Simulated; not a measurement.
**Ge5Cl: one candidate of a structure search**

The task: take a trial cell of Ge5Cl to zero force and stress.

Computed with an electronic-structure code (DFT PBE, scalar-relativistic, plane waves, PAW, unless a step's input says otherwise).

**1. Starting point**

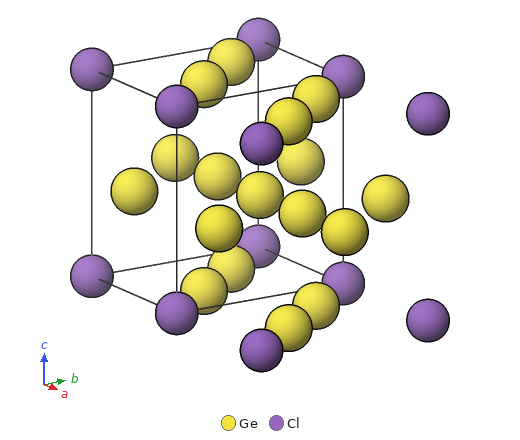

Start, viewed slightly off an axis; germanium yellow, chlorine purple. 2×1×1 cells are drawn. Atoms on the faces are drawn again on the opposite ones.

Coordinates:

```
CELL_PARAMETERS angstrom
5.64332 0.00000 0.00000
-2.82166 4.88726 0.00000
0.00000 0.00000 4.61968
ATOMIC_POSITIONS crystal
Ge 0.33333 0.66667 0.00000
Ge 0.66667 0.33333 0.00000
Ge 0.50000 0.00000 0.50000
Ge 0.50000 0.50000 0.50000
Ge 0.00000 0.50000 0.50000
Cl 0.00000 0.00000 0.00000
```

The cell is invented: species swapped into a database cell of CeNi5 (P6/mmm, No. 191), with Cl on the Ce sites and Ge on the Ni sites. The dimensions are guesses.

**2. Probe: one point on a coarse mesh**

The input, input.yaml:

```yaml
crystal:
  lattice:
    - [5.64332161, 0.0, 0.0]
    - [-2.82166081, 4.88725988, 0.0]
    - [0.0, 0.0, 4.61968075]
  atoms:
    - { symbol: Ge, position: [0.33333333, 0.66666667, 0.0] }
    - { symbol: Ge, position: [0.66666667, 0.33333333, 0.0] }
    - { symbol: Ge, position: [0.5, 0.0, 0.5] }
    - { symbol: Ge, position: [0.5, 0.5, 0.5] }
    - { symbol: Ge, position: [0.0, 0.5, 0.5] }
    - { symbol: Cl, position: [0.0, 0.0, 0.0] }
basis:
  ecutwfc: 420
kpoints:
  mp_grid: { grid: [6, 6, 4] }
hamiltonian:
  xc: pbe
scf:
  occupations: { method: gaussian, width: 0.1 }
  lower_state_search: "off"
output:
  forces: true
  stress: true
  eigenvalues: true
```

Launch:

```
$ dft run input.yaml --threads 1 --pin off --max-ram 2048MiB --backend cpu --events-out ev --progress --plain --runs-dir out
```

The program printed (excerpt; [...] marks lines left out):

```text
[...]
SCF converged after 6 iterations
Free energy (F): -22552.938616 eV
[...]
E sigma→0 (E₀):  -22552.928489 eV
Entropy (-TS):   -0.020255 eV (-3.376 meV/atom)
Fermi energy:    8.436282 eV
[...]
--- Forces (eV/Å), atoms counted from 1 ---
  atom   1  Ge    -0.00000000     0.00000000     0.00000000
  atom   2  Ge    -0.00000000    -0.00000000     0.00000000
  atom   3  Ge    -0.00000000     0.00000000     0.00000000
  atom   4  Ge     0.00000000     0.00000000     0.00000000
  atom   5  Ge    -0.00000000     0.00000000     0.00000000
  atom   6  Cl     0.00000000     0.00000000     0.00000000
[...]
--- Stress (GPa, compression-positive) ---
       -0.489804      -0.000000       0.000000
       -0.000000      -0.489804       0.000000
        0.000000       0.000000       2.755674
  P = ⅓ Tr σ = 0.5920 GPa (5.920 kbar)
--- Band table (eV; the first three rows and the last of 21) ---
[...]
```

Run time: 5.6 s. Hardware: 1 thread of Arm Neoverse V2, shared host; peak memory 0.4 GiB.

Read-out: pressure 0.6 GPa, largest force 0.00 eV/Å, gap on this mesh none (metal). The coarse relaxation is skipped.

[end of part 1 of 3]
